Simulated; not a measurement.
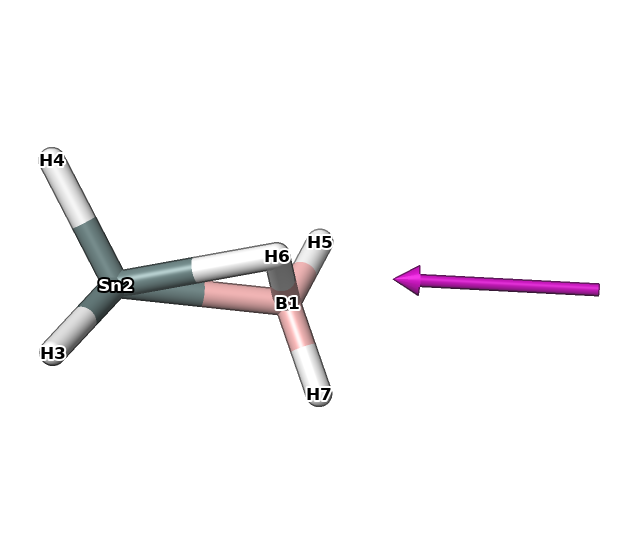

The arrow beside the molecule shows the direction of the dipole moment, from the negative to the positive end (its length means nothing). The computed structure is the end point of a PBE-D4/def2-SVP optimisation. No frequency run is at hand to confirm it as a minimum. Method: RKS PBE-D4/def2-SVP, core potentials on Sn.

> How large is the dipole moment?

2.02 D; it points from the side of H5, H7 to the side of H3, H4 (the outermost atoms at the two ends).

Time and hardware: the run behind this (7 atoms in its input) took 13 s on 2 threads of Arm Neoverse V1. The host was shared, and the program was a development build.
